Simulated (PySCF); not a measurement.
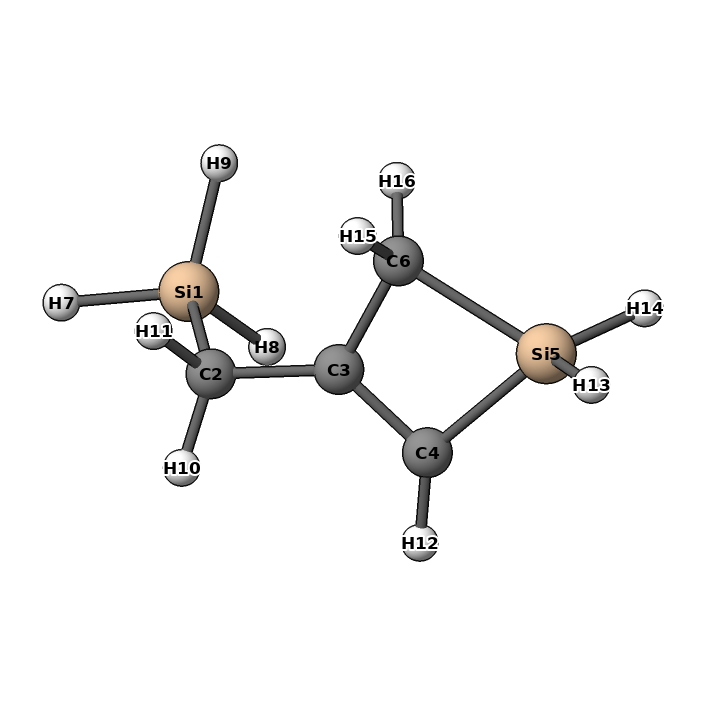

The questions are on isotropic NMR shieldings of the C atoms. Computed geometry: GFN2-xTB optimisation. No frequency run is at hand to confirm it as a minimum. Properties computed with GIAO PBE0/pcSseg-1 NMR shielding, non-relativistic, gas phase (PySCF 2.14.0).

Give the isotropic NMR shieldings of the C atoms atom by atom.

```csv
atom,σ (ppm)
C2,162.8
C3,11.8
C4,56.6
C6,165.6
```

The geometry is semi-empirical. Around Si such bond lengths and angles can be off by a tenth of an ångström or more and by several degrees, and values that hang on the shape move with them.

Cost: the PBE0/pcSseg-1 NMR shielding run behind this (16 atoms in its input) took 79 s of wall time on one thread of Intel Xeon at 2.5 GHz, with a peak memory of 0.75 GiB. The host was shared with other jobs, which can slow a run.
